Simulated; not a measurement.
## Run report: CH$_{6}$GaN, molecular dynamics (part 1 of 4)

- system: CH$_{6}$GaN
- method: RHF/def2-SVP

It belongs to a series of runs on one base structure; here: dynamics from the start. Figures and captions count atoms from 1; the log counts them from 0 in places.

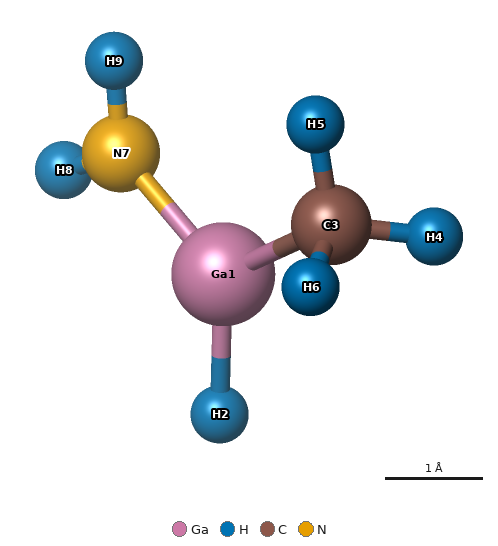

The structure as given in the input (ball-and-stick view, seen at a tilt; atoms are numbered from 1 in the order of the input). Sticks mark near contacts. Bond lengths as drawn: C–Ga 1.98 Å, C–H 1.09 Å, Ga–H 1.58 Å, Ga–N 1.82 Å and H–N 1.00 Å.

## Key numbers

- outcome: finished
- mean temperature over the second half: 591 K
- trajectory: 150 steps, 75 fs
- ensemble: nvt_nose_hoover
- temperature in the input: 1000.0 K
- time step: 0.5 fs
- potential energy (last step): −54932.4866 eV
- mean-field energy (last step): −54932.4866 eV
- largest force (length of the vector) (last step): 5.604 eV/Å
- hardware: 1 thread of Arm Neoverse V1, 24 GiB of memory available, shared host
- wall time: 4.5 min
- peak memory: 0.17 GiB

## Remarks

So short a trajectory is not equilibrated. The temperature stays far from the 1000 K of the thermostat over the second half: the run isn't equilibrated.

## Input file
```yaml
crystal:
  periodic: [false, false, false]
  atoms:
    - { symbol: Ga, position_ang: [-0.019002, -0.161683, -0.024412] }
    - { symbol: H, position_ang: [-0.115975, -0.532334, 1.503848] }
    - { symbol: C, position_ang: [1.690612, 0.063811, -1.006511] }
    - { symbol: H, position_ang: [2.253371, -0.873646, -1.014754] }
    - { symbol: H, position_ang: [1.532666, 0.373319, -2.041364] }
    - { symbol: H, position_ang: [2.321174, 0.811703, -0.518707] }
    - { symbol: "N", position_ang: [-1.595749, 0.060566, -0.906225] }
    - { symbol: H, position_ang: [-2.49938, -0.038509, -0.486989] }
    - { symbol: H, position_ang: [-1.678417, 0.296674, -1.875686] }
basis:
  gaussian: { orbitals: def2-SVP }
hamiltonian:
  xc: hf
md:
  timestep: 0.5
  n_steps: 150
  ensemble: nvt_nose_hoover
  temperature: 1000.0
  initial_velocities: maxwell_boltzmann
  seed: 146043
```

Launched with:
```bash
dft run input.yaml --threads 1 --pin off --max-ram 2048MiB --backend cpu --events-out ev --progress --plain --runs-dir out
```

## What the program printed
```
Engine: dft, aarch64-unknown-linux-gnu
Functional definition: HF
  exchange = exact_x
  correlation = 0
990 factors; integrals over basis functions are off by at most 4.5e-4 eV
mean field evaluation 1: about -54929.7221 eV, gradient 3.8e1 eV
mean field evaluation 2: about -54929.7636 eV, gradient 3.8e1 eV
mean field evaluation 4: about -54933.0856 eV, gradient 3.0e0 eV
mean field evaluation 8: about -54933.1208 eV, gradient 1.4e-4 eV
mean field -54933.12078004 eV, -2018.7549536598 hartree, gradient 1.9e-5 eV, S^2 0.000000; 0 other end points of the search recorded, 0 dependent functions left out
the calculation of the forces begins
reference -54933.12078004 eV, -2018.7549536598 hartree; 25, 25 occupied and 65, 65 virtual orbitals, 990 factors
md step     0: t =     0.00 fs  T =  1000.0 K  F+E_penalty+E_count = -54933.12078004 eV  E_kin = 0.904820 eV  conserved = -54932.21596005 eV  (32 SCF iters)
these checks for a lower state are left out or cut short: starts, cluster_reference, orbital_swaps, neighbouring_geometries, increment
990 factors; integrals over basis functions are off by at most 4.5e-4 eV
mean field evaluation 16: about -54933.0963 eV, gradient 9.3e-4 eV
mean field -54933.09629421 eV, -2018.7540538221 hartree, gradient 1.4e-5 eV, S^2 0.000000; 0 other end points of the search recorded, 0 dependent functions left out
the calculation of the forces begins
reference -54933.09629421 eV, -2018.7540538221 hartree; 25, 25 occupied and 65, 65 virtual orbitals, 990 factors
md step     1: t =     0.50 fs  T =   973.4 K  F+E_penalty+E_count = -54933.09629421 eV  E_kin = 0.880754 eV  conserved = -54932.21554002 eV  (32 SCF iters)
[... from here on the SCF iterations and repeated set-up lines of each step are left out, up to the last step ...]
md step     2: t =     1.00 fs  T =   901.8 K  F+E_penalty+E_count = -54933.03009864 eV  E_kin = 0.815930 eV  conserved = -54932.21417044 eV  (32 SCF iters)
md step     3: t =     1.50 fs  T =   808.4 K  F+E_penalty+E_count = -54932.94384006 eV  E_kin = 0.731457 eV  conserved = -54932.21238981 eV  (32 SCF iters)
md step     4: t =     2.00 fs  T =   723.1 K  F+E_penalty+E_count = -54932.86523576 eV  E_kin = 0.654246 eV  conserved = -54932.21100810 eV  (33 SCF iters)
md step     5: t =     2.50 fs  T =   668.8 K  F+E_penalty+E_count = -54932.81572121 eV  E_kin = 0.605100 eV  conserved = -54932.21065802 eV  (32 SCF iters)
md step     6: t =     3.00 fs  T =   651.7 K  F+E_penalty+E_count = -54932.80099659 eV  E_kin = 0.589716 eV  conserved = -54932.21134513 eV  (32 SCF iters)
md step     7: t =     3.50 fs  T =   661.4 K  F+E_penalty+E_count = -54932.81080683 eV  E_kin = 0.598410 eV  conserved = -54932.21249900 eV  (32 SCF iters)
md step     8: t =     4.00 fs  T =   678.5 K  F+E_penalty+E_count = -54932.82727183 eV  E_kin = 0.613950 eV  conserved = -54932.21347273 eV  (32 SCF iters)
md step     9: t =     4.50 fs  T =   686.2 K  F+E_penalty+E_count = -54932.83464830 eV  E_kin = 0.620891 eV  conserved = -54932.21396829 eV  (33 SCF iters)
md step    10: t =     5.00 fs  T =   674.7 K  F+E_penalty+E_count = -54932.82426827 eV  E_kin = 0.610496 eV  conserved = -54932.21405272 eV  (33 SCF iters)
md step    11: t =     5.50 fs  T =   641.6 K  F+E_penalty+E_count = -54932.79408077 eV  E_kin = 0.580524 eV  conserved = -54932.21391330 eV  (32 SCF iters)
md step    12: t =     6.00 fs  T =   589.0 K  F+E_penalty+E_count = -54932.74615453 eV  E_kin = 0.532958 eV  conserved = -54932.21363523 eV  (32 SCF iters)
md step    13: t =     6.50 fs  T =   522.5 K  F+E_penalty+E_count = -54932.68540640 eV  E_kin = 0.472779 eV  conserved = -54932.21315047 eV  (32 SCF iters)
md step    14: t =     7.00 fs  T =   451.5 K  F+E_penalty+E_count = -54932.62033289 eV  E_kin = 0.408560 eV  conserved = -54932.21237962 eV  (33 SCF iters)
md step    15: t =     7.50 fs  T =   390.0 K  F+E_penalty+E_count = -54932.56367811 eV  E_kin = 0.352893 eV  conserved = -54932.21147527 eV  (32 SCF iters)
md step    16: t =     8.00 fs  T =   353.2 K  F+E_penalty+E_count = -54932.52969940 eV  E_kin = 0.319576 eV  conserved = -54932.21089762 eV  (33 SCF iters)
md step    17: t =     8.50 fs  T =   350.3 K  F+E_penalty+E_count = -54932.52719381 eV  E_kin = 0.316944 eV  conserved = -54932.21111334 eV  (32 SCF iters)
md step    18: t =     9.00 fs  T =   377.6 K  F+E_penalty+E_count = -54932.55280741 eV  E_kin = 0.341656 eV  conserved = -54932.21211867 eV  (33 SCF iters)
md step    19: t =     9.50 fs  T =   418.8 K  F+E_penalty+E_count = -54932.59123077 eV  E_kin = 0.378946 eV  conserved = -54932.21337678 eV  (34 SCF iters)
md step    20: t =    10.00 fs  T =   453.2 K  F+E_penalty+E_count = -54932.62306743 eV  E_kin = 0.410022 eV  conserved = -54932.21428481 eV  (32 SCF iters)
md step    21: t =    10.50 fs  T =   465.0 K  F+E_penalty+E_count = -54932.63389701 eV  E_kin = 0.420717 eV  conserved = -54932.21458709 eV  (32 SCF iters)
md step    22: t =    11.00 fs  T =   448.5 K  F+E_penalty+E_count = -54932.61857720 eV  E_kin = 0.405834 eV  conserved = -54932.21432708 eV  (32 SCF iters)
md step    23: t =    11.50 fs  T =   408.0 K  F+E_penalty+E_count = -54932.58103616 eV  E_kin = 0.369194 eV  conserved = -54932.21360328 eV  (32 SCF iters)
md step    24: t =    12.00 fs  T =   356.0 K  F+E_penalty+E_count = -54932.53271381 eV  E_kin = 0.322097 eV  conserved = -54932.21254650 eV  (32 SCF iters)
md step    25: t =    12.50 fs  T =   310.2 K  F+E_penalty+E_count = -54932.49011167 eV  E_kin = 0.280720 eV  conserved = -54932.21147798 eV  (32 SCF iters)
md step    26: t =    13.00 fs  T =   288.5 K  F+E_penalty+E_count = -54932.46963721 eV  E_kin = 0.261008 eV  conserved = -54932.21086537 eV  (33 SCF iters)
md step    27: t =    13.50 fs  T =   300.7 K  F+E_penalty+E_count = -54932.48062755 eV  E_kin = 0.272035 eV  conserved = -54932.21098641 eV  (32 SCF iters)
md step    28: t =    14.00 fs  T =   345.0 K  F+E_penalty+E_count = -54932.52124178 eV  E_kin = 0.312120 eV  conserved = -54932.21169805 eV  (33 SCF iters)
md step    29: t =    14.50 fs  T =   409.6 K  F+E_penalty+E_count = -54932.58041674 eV  E_kin = 0.370612 eV  conserved = -54932.21260622 eV  (33 SCF iters)
md step    30: t =    15.00 fs  T =   478.9 K  F+E_penalty+E_count = -54932.64362922 eV  E_kin = 0.433312 eV  conserved = -54932.21339504 eV  (33 SCF iters)
md step    31: t =    15.50 fs  T =   538.6 K  F+E_penalty+E_count = -54932.69784796 eV  E_kin = 0.487306 eV  conserved = -54932.21394922 eV  (32 SCF iters)
md step    32: t =    16.00 fs  T =   578.3 K  F+E_penalty+E_count = -54932.73373390 eV  E_kin = 0.523276 eV  conserved = -54932.21423898 eV  (32 SCF iters)
md step    33: t =    16.50 fs  T =   592.9 K  F+E_penalty+E_count = -54932.74647917 eV  E_kin = 0.536482 eV  conserved = -54932.21418143 eV  (33 SCF iters)
md step    34: t =    17.00 fs  T =   583.6 K  F+E_penalty+E_count = -54932.73714597 eV  E_kin = 0.528095 eV  conserved = -54932.21365079 eV  (33 SCF iters)
md step    35: t =    17.50 fs  T =   560.0 K  F+E_penalty+E_count = -54932.71430708 eV  E_kin = 0.506666 eV  conserved = -54932.21265704 eV  (33 SCF iters)
md step    36: t =    18.00 fs  T =   538.6 K  F+E_penalty+E_count = -54932.69346520 eV  E_kin = 0.487359 eV  conserved = -54932.21153190 eV  (32 SCF iters)
md step    37: t =    18.50 fs  T =   538.0 K  F+E_penalty+E_count = -54932.69180470 eV  E_kin = 0.486788 eV  conserved = -54932.21085655 eV  (32 SCF iters)
md step    38: t =    19.00 fs  T =   568.9 K  F+E_penalty+E_count = -54932.71953275 eV  E_kin = 0.514731 eV  conserved = -54932.21107939 eV  (33 SCF iters)
md step    39: t =    19.50 fs  T =   627.6 K  F+E_penalty+E_count = -54932.77329683 eV  E_kin = 0.567898 eV  conserved = -54932.21216147 eV  (33 SCF iters)
md step    40: t =    20.00 fs  T =   696.7 K  F+E_penalty+E_count = -54932.83667139 eV  E_kin = 0.630369 eV  conserved = -54932.21361304 eV  (34 SCF iters)
md step    41: t =    20.50 fs  T =   752.1 K  F+E_penalty+E_count = -54932.88742495 eV  E_kin = 0.680542 eV  conserved = -54932.21480426 eV  (32 SCF iters)
md step    42: t =    21.00 fs  T =   774.2 K  F+E_penalty+E_count = -54932.90715565 eV  E_kin = 0.700478 eV  conserved = -54932.21525043 eV  (32 SCF iters)
md step    43: t =    21.50 fs  T =   755.3 K  F+E_penalty+E_count = -54932.88890278 eV  E_kin = 0.683383 eV  conserved = -54932.21475499 eV  (32 SCF iters)
md step    44: t =    22.00 fs  T =   703.6 K  F+E_penalty+E_count = -54932.84026718 eV  E_kin = 0.636669 eV  conserved = -54932.21347433 eV  (32 SCF iters)
md step    45: t =    22.50 fs  T =   640.4 K  F+E_penalty+E_count = -54932.78089805 eV  E_kin = 0.579444 eV  conserved = -54932.21192963 eV  (32 SCF iters)
md step    46: t =    23.00 fs  T =   590.8 K  F+E_penalty+E_count = -54932.73439529 eV  E_kin = 0.534593 eV  conserved = -54932.21083753 eV  (33 SCF iters)
md step    47: t =    23.50 fs  T =   572.9 K  F+E_penalty+E_count = -54932.71748644 eV  E_kin = 0.518361 eV  conserved = -54932.21070187 eV  (32 SCF iters)
md step    48: t =    24.00 fs  T =   589.2 K  F+E_penalty+E_count = -54932.73246260 eV  E_kin = 0.533111 eV  conserved = -54932.21147944 eV  (32 SCF iters)
md step    49: t =    24.50 fs  T =   627.3 K  F+E_penalty+E_count = -54932.76760289 eV  E_kin = 0.567638 eV  conserved = -54932.21268194 eV  (32 SCF iters)
md step    50: t =    25.00 fs  T =   667.3 K  F+E_penalty+E_count = -54932.80422005 eV  E_kin = 0.603783 eV  conserved = -54932.21379224 eV  (32 SCF iters)
md step    51: t =    25.50 fs  T =   689.7 K  F+E_penalty+E_count = -54932.82457715 eV  E_kin = 0.624091 eV  conserved = -54932.21452284 eV  (32 SCF iters)
md step    52: t =    26.00 fs  T =   681.6 K  F+E_penalty+E_count = -54932.81672715 eV  E_kin = 0.616683 eV  conserved = -54932.21477869 eV  (32 SCF iters)
md step    53: t =    26.50 fs  T =   638.1 K  F+E_penalty+E_count = -54932.77647499 eV  E_kin = 0.577378 eV  conserved = -54932.21451374 eV  (32 SCF iters)
md step    54: t =    27.00 fs  T =   564.3 K  F+E_penalty+E_count = -54932.70825958 eV  E_kin = 0.510603 eV  conserved = -54932.21370588 eV  (32 SCF iters)
md step    55: t =    27.50 fs  T =   474.6 K  F+E_penalty+E_count = -54932.62526303 eV  E_kin = 0.429397 eV  conserved = -54932.21247205 eV  (32 SCF iters)
md step    56: t =    28.00 fs  T =   390.2 K  F+E_penalty+E_count = -54932.54716915 eV  E_kin = 0.353069 eV  conserved = -54932.21118087 eV  (32 SCF iters)
md step    57: t =    28.50 fs  T =   333.0 K  F+E_penalty+E_count = -54932.49418724 eV  E_kin = 0.301302 eV  conserved = -54932.21037416 eV  (32 SCF iters)
md step    58: t =    29.00 fs  T =   316.3 K  F+E_penalty+E_count = -54932.47875197 eV  E_kin = 0.286153 eV  conserved = -54932.21046386 eV  (32 SCF iters)
md step    59: t =    29.50 fs  T =   338.4 K  F+E_penalty+E_count = -54932.49940037 eV  E_kin = 0.306223 eV  conserved = -54932.21143209 eV  (32 SCF iters)
md step    60: t =    30.00 fs  T =   383.5 K  F+E_penalty+E_count = -54932.54112641 eV  E_kin = 0.346998 eV  conserved = -54932.21282424 eV  (31 SCF iters)
md step    61: t =    30.50 fs  T =   428.2 K  F+E_penalty+E_count = -54932.58226600 eV  E_kin = 0.387423 eV  conserved = -54932.21404733 eV  (31 SCF iters)
md step    62: t =    31.00 fs  T =   451.7 K  F+E_penalty+E_count = -54932.60363125 eV  E_kin = 0.408728 eV  conserved = -54932.21467012 eV  (33 SCF iters)
md step    63: t =    31.50 fs  T =   443.5 K  F+E_penalty+E_count = -54932.59542894 eV  E_kin = 0.401276 eV  conserved = -54932.21450474 eV  (31 SCF iters)
md step    64: t =    32.00 fs  T =   406.4 K  F+E_penalty+E_count = -54932.56038141 eV  E_kin = 0.367718 eV  conserved = -54932.21358190 eV  (31 SCF iters)
md step    65: t =    32.50 fs  T =   356.3 K  F+E_penalty+E_count = -54932.51310840 eV  E_kin = 0.322352 eV  conserved = -54932.21219448 eV  (31 SCF iters)
md step    66: t =    33.00 fs  T =   316.3 K  F+E_penalty+E_count = -54932.47519199 eV  E_kin = 0.286153 eV  conserved = -54932.21094488 eV  (32 SCF iters)
md step    67: t =    33.50 fs  T =   306.8 K  F+E_penalty+E_count = -54932.46575757 eV  E_kin = 0.277597 eV  conserved = -54932.21051098 eV  (32 SCF iters)
md step    68: t =    34.00 fs  T =   334.9 K  F+E_penalty+E_count = -54932.49138967 eV  E_kin = 0.303069 eV  conserved = -54932.21113977 eV  (32 SCF iters)
md step    69: t =    34.50 fs  T =   390.7 K  F+E_penalty+E_count = -54932.54259151 eV  E_kin = 0.353557 eV  conserved = -54932.21239449 eV  (32 SCF iters)
md step    70: t =    35.00 fs  T =   453.9 K  F+E_penalty+E_count = -54932.60020727 eV  E_kin = 0.410702 eV  conserved = -54932.21350833 eV  (32 SCF iters)
md step    71: t =    35.50 fs  T =   505.7 K  F+E_penalty+E_count = -54932.64678090 eV  E_kin = 0.457558 eV  conserved = -54932.21396892 eV  (32 SCF iters)
md step    72: t =    36.00 fs  T =   537.4 K  F+E_penalty+E_count = -54932.67444146 eV  E_kin = 0.486226 eV  conserved = -54932.21378258 eV  (31 SCF iters)
md step    73: t =    36.50 fs  T =   550.8 K  F+E_penalty+E_count = -54932.68521652 eV  E_kin = 0.498336 eV  conserved = -54932.21331601 eV  (31 SCF iters)
md step    74: t =    37.00 fs  T =   552.8 K  F+E_penalty+E_count = -54932.68581022 eV  E_kin = 0.500187 eV  conserved = -54932.21295234 eV  (31 SCF iters)
md step    75: t =    37.50 fs  T =   549.8 K  F+E_penalty+E_count = -54932.68198964 eV  E_kin = 0.497435 eV  conserved = -54932.21278922 eV  (32 SCF iters)
md step    76: t =    38.00 fs  T =   545.4 K  F+E_penalty+E_count = -54932.67697910 eV  E_kin = 0.493508 eV  conserved = -54932.21261785 eV  (32 SCF iters)
md step    77: t =    38.50 fs  T =   543.8 K  F+E_penalty+E_count = -54932.67420694 eV  E_kin = 0.492072 eV  conserved = -54932.21220151 eV  (32 SCF iters)
md step    78: t =    39.00 fs  T =   552.4 K  F+E_penalty+E_count = -54932.68043714 eV  E_kin = 0.499841 eV  conserved = -54932.21160056 eV  (32 SCF iters)
md step    79: t =    39.50 fs  T =   580.7 K  F+E_penalty+E_count = -54932.70468533 eV  E_kin = 0.525457 eV  conserved = -54932.21121608 eV  (32 SCF iters)
md step    80: t =    40.00 fs  T =   634.3 K  F+E_penalty+E_count = -54932.75236107 eV  E_kin = 0.573943 eV  conserved = -54932.21147327 eV  (32 SCF iters)
md step    81: t =    40.50 fs  T =   708.4 K  F+E_penalty+E_count = -54932.81916632 eV  E_kin = 0.640977 eV  conserved = -54932.21243630 eV  (32 SCF iters)
md step    82: t =    41.00 fs  T =   787.0 K  F+E_penalty+E_count = -54932.89022802 eV  E_kin = 0.712087 eV  conserved = -54932.21372802 eV  (32 SCF iters)
md step    83: t =    41.50 fs  T =   848.8 K  F+E_penalty+E_count = -54932.94569615 eV  E_kin = 0.767976 eV  conserved = -54932.21478316 eV  (33 SCF iters)
md step    84: t =    42.00 fs  T =   876.2 K  F+E_penalty+E_count = -54932.96932007 eV  E_kin = 0.792813 eV  conserved = -54932.21513528 eV  (32 SCF iters)
md step    85: t =    42.50 fs  T =   863.4 K  F+E_penalty+E_count = -54932.95560685 eV  E_kin = 0.781217 eV  conserved = -54932.21460364 eV  (32 SCF iters)
md step    86: t =    43.00 fs  T =   818.8 K  F+E_penalty+E_count = -54932.91254703 eV  E_kin = 0.740895 eV  conserved = -54932.21340685 eV  (32 SCF iters)
md step    87: t =    43.50 fs  T =   761.8 K  F+E_penalty+E_count = -54932.85820904 eV  E_kin = 0.689284 eV  conserved = -54932.21213729 eV  (32 SCF iters)
md step    88: t =    44.00 fs  T =   712.9 K  F+E_penalty+E_count = -54932.81189483 eV  E_kin = 0.645052 eV  conserved = -54932.21142450 eV  (32 SCF iters)
md step    89: t =    44.50 fs  T =   684.4 K  F+E_penalty+E_count = -54932.78486650 eV  E_kin = 0.619284 eV  conserved = -54932.21147309 eV  (32 SCF iters)
```
